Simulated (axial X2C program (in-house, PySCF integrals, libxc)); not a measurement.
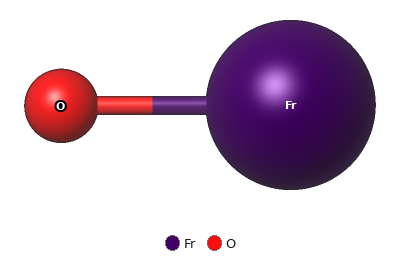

**Figure 1.** The molecule at the reference distance of 2.415 Å.

**Relativistic diatomic calculation for FrO⁻**

System: FrO⁻, single determinant with Ω = 1. The distance is the PBE0 minimum at charge −1.
Method: expectation values, HF and Kohn-Sham, two-component X2C with atomic mean-field Coulomb and Gaunt terms, Fr dyall-acv3z, O dyall-av3z (cores contracted) (axial X2C program (in-house, PySCF integrals, libxc)).

Input file:
```
{"zs": [87, 8], "q": -1, "bas": ["dyall-acv3z", "dyall-av3z"], "r0": 2.75, "levels": ["PBE0", "HF", "PBE", "TPSSh", "B3LYP"], "nst": 3}
```

The line is the task of a batch: nuclear charges, charge, bases, the levels to run, a first guess of the distance and further settings. This report covers the levels named above. The log is that of the reference distance, started from orbitals converged before.

Launched within a batch (the task file carries these settings):
```bash
python <driver script> task.json out
```

Output:
```
two-component X2C + atomic mean field  PBE0
basis functions 244  fitting functions 1250  grid points 5084
iter        total energy     max residual
   1     -24355.798196335     2.22e-06
   2     -24355.798196337     1.72e-06
converged
one-electron -33466.30869676  Coulomb 9430.51962544  exact exchange -110.15483923  xc functional -337.38503727  nuclear repulsion 152.50821482  atomic mean-field constant -24.97746335
```

Expectation values by level of theory:

| quantity | PBE0 | HF | PBE | TPSSh | B3LYP |
| --- | --- | --- | --- | --- | --- |
| effective field for an electron dipole moment (GV/cm) | 16.6 | 20.7 | 15.3 | 18.4 | 12.8 |
| field gradient at the first nucleus (a.u.) | −1.95 | −3.08 | −1.17 | −1.65 | −2.00 |
| field gradient at the second nucleus (a.u.) | 2.72 | 2.63 | 2.70 | 2.70 | 2.75 |
| A∥/gI, first nucleus (MHz) | 1850 | 1200 | 2050 | 1730 | 2120 |
| A∥/gI, second nucleus (MHz) | 194 | 246 | 187 | 189 | 201 |

Each column comes from one determinant with 2 or more unpaired spinors, which can mix states, in a basis with contracted cores. The levels disagree widely: the field gradient at the first nucleus runs from −3.08 to −1.17 a.u. They may not all have settled in the same state, and these values aren't reliable properties of the molecule.

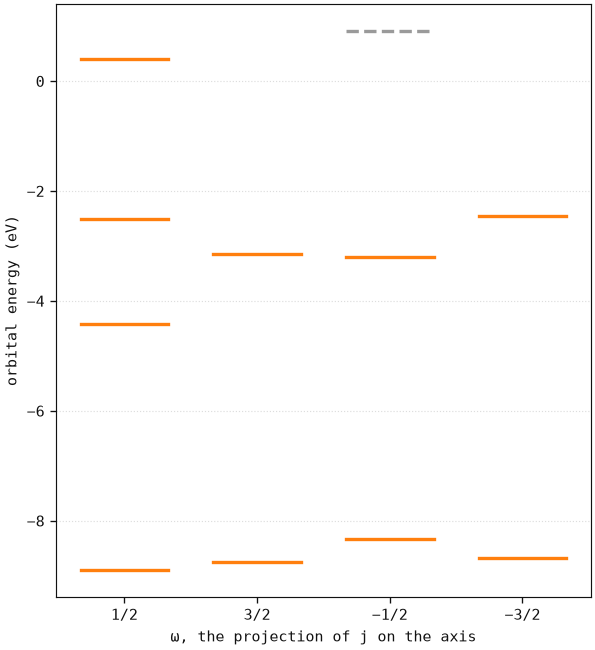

**Figure 2.** Orbital energies (PBE0) near the frontier at 2.42 Å, filled (solid) and empty (dashed). The highest filled spinor (1/2; 73 % Fr s, 26 % Fr p) lies at 0.40 eV, the lowest empty one (−1/2; 100 % Fr p) at 0.91 eV. A filled level above zero is held only by the finite basis .

Key numbers:

- outcome: converged; the levels of theory disagree widely; a filled level lies above zero
- hardware: 1 thread of Intel Xeon (Sapphire Rapids), 64 GiB of memory available, shared host
- wall time: 8.2 s
- peak memory: 0.52 GiB

Remarks:

The highest filled level (PBE0, up to 0.40 eV) lies above zero. That is common for anions, where the functional's self-interaction leaves the outer electrons unbound; only the finite basis holds them, so such levels depend on it.
